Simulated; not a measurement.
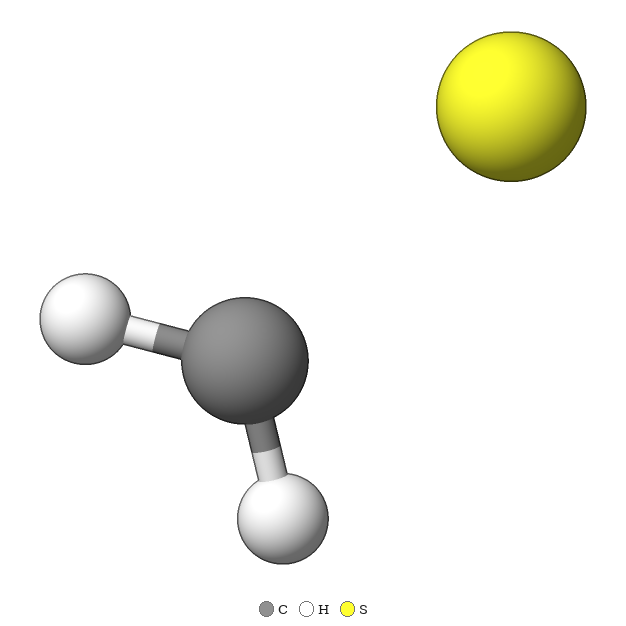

Figure made from data computed with an electronic-structure code.

Geometry: a fixed input geometry, not necessarily a minimum.

Description:

Formula CH2S. Judged by distances it falls into 2 fragments: CH2, S. All atoms lie on one plane. Coordination: 1 C bent.
